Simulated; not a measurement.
**HF/6-31G(d) (spherical functions) run of C5H12S (1-pentanethiol)**

What is the vertical ionisation energy of C5H12S (1-pentanethiol) at HF/6-31G* (spherical functions)? 

The calculation is run with an electronic-structure code.

32 further runs of the same task are left out: 32 set aside as unsound or not needed. Runs told in other sessions of the task aren't counted.

## Step 1: The molecule

C5H12S has 18 atoms, charge 0, and is taken as a singlet. SMILES: `CCCCCS`. Geometry: relaxed at PBE0-D4/def2-TZVP. This is one conformer, not always the lowest.

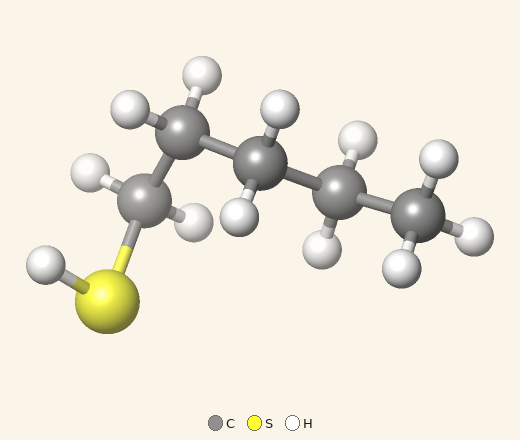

The structure, seen from a chosen angle (carbon grey, sulfur yellow, hydrogen white).

## Step 2: The energy at HF/6-31G(d) (spherical functions)

File job.yaml:

```yaml
crystal:
  periodic: [false, false, false]
  atoms:
    - {symbol: C, position_ang: [-0.997990, 2.375080, 0.021870]}
    - {symbol: C, position_ang: [-0.913230, 0.862710, 0.132680]}
    - {symbol: C, position_ang: [0.488290, 0.382170, 0.473370]}
    - {symbol: C, position_ang: [0.599160, -1.117710, 0.702290]}
    - {symbol: C, position_ang: [0.203520, -1.990090, -0.478500]}
    - {symbol: S, position_ang: [1.132020, -1.686180, -2.006490]}
    - {symbol: H, position_ang: [-0.715470, 2.855490, 0.962910]}
    - {symbol: H, position_ang: [-0.323320, 2.748310, -0.753500]}
    - {symbol: H, position_ang: [-2.008450, 2.704790, -0.230060]}
    - {symbol: H, position_ang: [-1.616230, 0.507630, 0.896320]}
    - {symbol: H, position_ang: [-1.237600, 0.416810, -0.813540]}
    - {symbol: H, position_ang: [1.173390, 0.676780, -0.328450]}
    - {symbol: H, position_ang: [0.831710, 0.896180, 1.378220]}
    - {symbol: H, position_ang: [1.625970, -1.364550, 0.993610]}
    - {symbol: H, position_ang: [-0.035790, -1.404720, 1.550500]}
    - {symbol: H, position_ang: [0.287220, -3.046900, -0.219750]}
    - {symbol: H, position_ang: [-0.837330, -1.817510, -0.762110]}
    - {symbol: H, position_ang: [2.344150, -1.998270, -1.519380]}
basis:
  gaussian:
    orbitals: 6-31G_st_-spherical.json
accuracy: high
hamiltonian:
  xc: hf
output:
  orbitals: {seedname: orbitals}
```

The basis set 6-31G* is read from a file made from the Basis Set Exchange's data (not shown).

Started as:

```bash
dft run job.yaml --threads 1 --pin off --max-ram 3480MiB --events-out events.jsonl --progress --plain --runs-dir runs
```

The log of the run:

```text
Warning: RAYON_NUM_THREADS=1 ignored (pool sized by the plan → 1); use --threads N
Functional definition: HF
  name "HF"
  exchange = exact_x
  correlation = 0
2893 factors; integrals over basis functions are off by at most 9.1e-9 eV
mean field evaluation 1: about -16156.0547 eV, gradient 3.0e1 eV
mean field evaluation 2: about -16156.0540 eV, gradient 3.0e1 eV
mean field evaluation 4: about -16159.0182 eV, gradient 3.5e0 eV
mean field evaluation 8: about -16159.0554 eV, gradient 7.5e-5 eV
mean field -16159.05539741 eV, -593.8343328537 hartree, gradient 2.6e-8 eV, S^2 0.000000; 0 other end points of the search recorded, 0 dependent functions left out
reference -16159.05539741 eV, -593.8343328537 hartree; 29, 29 occupied and 83, 83 virtual orbitals, 2893 factors
Total energy: -16159.05539741 eV, -593.8343328537 hartree
```

Run time: 9.3 s. Hardware: 1 thread of Arm Neoverse V1, shared host; peak memory 0.43 GiB.

## Step 3: The doublet cation, same level

File in.yaml:

```yaml
crystal:
  periodic: [false, false, false]
  atoms:
    - {symbol: C, position_ang: [-0.997990, 2.375080, 0.021870]}
    - {symbol: C, position_ang: [-0.913230, 0.862710, 0.132680]}
    - {symbol: C, position_ang: [0.488290, 0.382170, 0.473370]}
    - {symbol: C, position_ang: [0.599160, -1.117710, 0.702290]}
    - {symbol: C, position_ang: [0.203520, -1.990090, -0.478500]}
    - {symbol: S, position_ang: [1.132020, -1.686180, -2.006490]}
    - {symbol: H, position_ang: [-0.715470, 2.855490, 0.962910]}
    - {symbol: H, position_ang: [-0.323320, 2.748310, -0.753500]}
    - {symbol: H, position_ang: [-2.008450, 2.704790, -0.230060]}
    - {symbol: H, position_ang: [-1.616230, 0.507630, 0.896320]}
    - {symbol: H, position_ang: [-1.237600, 0.416810, -0.813540]}
    - {symbol: H, position_ang: [1.173390, 0.676780, -0.328450]}
    - {symbol: H, position_ang: [0.831710, 0.896180, 1.378220]}
    - {symbol: H, position_ang: [1.625970, -1.364550, 0.993610]}
    - {symbol: H, position_ang: [-0.035790, -1.404720, 1.550500]}
    - {symbol: H, position_ang: [0.287220, -3.046900, -0.219750]}
    - {symbol: H, position_ang: [-0.837330, -1.817510, -0.762110]}
    - {symbol: H, position_ang: [2.344150, -1.998270, -1.519380]}
basis:
  gaussian:
    orbitals: 6-31G_st_-spherical.json
total_charge: 1
magnetization:
  spin_polarized: true
  initial_magnetization: 1
hamiltonian:
  xc: hf
accuracy: high
output:
  orbitals: {seedname: orbitals}
```

The basis set 6-31G* is read from a file made from the Basis Set Exchange's data (not shown).

Started as:

```bash
dft run in.yaml --threads 1 --pin off --max-ram 3480MiB --events-out events.jsonl --progress --plain --runs-dir runs
```

The log of the run:

```text
Warning: RAYON_NUM_THREADS=1 ignored (pool sized by the plan → 1); use --threads N
[... 4 set-up lines as earlier in the session ...]
2893 factors; integrals over basis functions are off by at most 9.1e-9 eV
mean field evaluation 1: about -16145.3593 eV, gradient 3.1e1 eV
mean field evaluation 2: about -16145.3581 eV, gradient 3.1e1 eV
mean field evaluation 4: about -16150.8615 eV, gradient 3.1e0 eV
mean field evaluation 8: about -16150.9725 eV, gradient 1.4e-1 eV
mean field -16150.97319109 eV, -593.5373172497 hartree, gradient 1.9e-8 eV, S^2 0.762550; 0 other end points of the search recorded, 0 dependent functions left out
reference -16150.97319109 eV, -593.5373172497 hartree; 29, 28 occupied and 83, 84 virtual orbitals, 2893 factors
Total energy: -16150.97319109 eV, -593.5373172497 hartree
```

It took 14 s on 1 thread of Arm Neoverse V1, shared host; peak memory 0.56 GiB.

## Step 4: What came out

At HF/6-31G* (spherical functions):

```
                                          quantity          value
                      singlet C5H12S: total energy  -593.83433 Eh
                       singlet C5H12S: HOMO energy       -9.58 eV
                       singlet C5H12S: LUMO energy        4.84 eV
                     singlet C5H12S: HOMO–LUMO gap       14.43 eV
                      doublet cation: total energy  -593.53732 Eh
doublet cation: HOMO energy (highest over α and β)      -16.30 eV
 doublet cation: LUMO energy (lowest over α and β)       -6.69 eV
                              doublet cation: ⟨S²⟩          0.763
vertical ionisation energy (to the doublet cation)       8.082 eV
```

What this shows: The vertical ionisation energy comes to 8.08 eV (186 kcal/mol). −ε(HOMO) before ionisation, 9.58 eV, is 1.50 eV above this ionisation energy.
